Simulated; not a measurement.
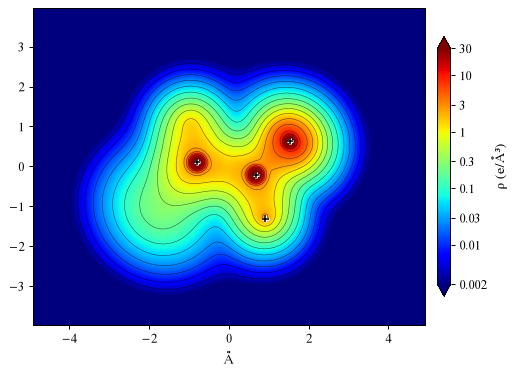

The electron density on a plane through atoms (crosses mark nuclei in the plane).

Computed with isolated molecule in a Gaussian basis; Kohn-Sham density functional theory, functional PBE0.

Candidates:
A. C₃H₅FOS₂ (SMILES O=CCSSCF)
B. C₃H₁₀FPSi
C. C₃H₉BF₂Si₂ (SMILES FB(F)[C@H]1CC[SiH2][SiH2]1)

Q: Which candidate gave the map?

A: Candidate A: C₃H₅FOS₂ on the plane of atoms C2, C1 and H8, which holds C, O and H. C–O (1.20 Å): ρ is about 3.4 e/Å³ halfway. C–C (1.51 Å): the density is about 1.7 e/Å³ at the midpoint.

Time and hardware: 3 timed runs behind this (inputs of 12 to 17 atoms) took 5.4 to 11 s of wall time each, on 4 threads of Arm Neoverse V1. The hosts were shared, and the program was a development build.
